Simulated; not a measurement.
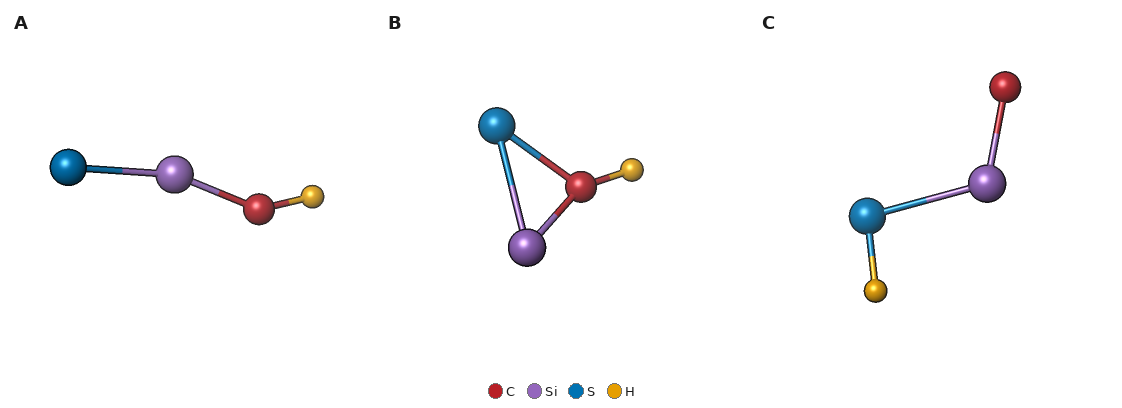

3 stationary structures of one formula. Charge −1, singlet. Geometries: PBE0-D4/def2-TZVPD. Electronic energies: RHF-CCSD(T) (frozen core)/def2-TZVPPD, without zero-point energy. No frequency run is at hand to confirm each as a minimum.

Which is lowest in energy, and by how much?

Answer. A is lowest; B lies 10.8 kJ/mol above it (Cs), C lies 239.3 kJ/mol above it (Cs).

Timing: 3 timed runs behind this (CCSD(T)/def2-TZVPPD; inputs of 4 atoms) took 8 to 20 s of wall time each, on 2 threads of Arm Neoverse V1. The hosts were shared, so the times are rough. The program was a development build.
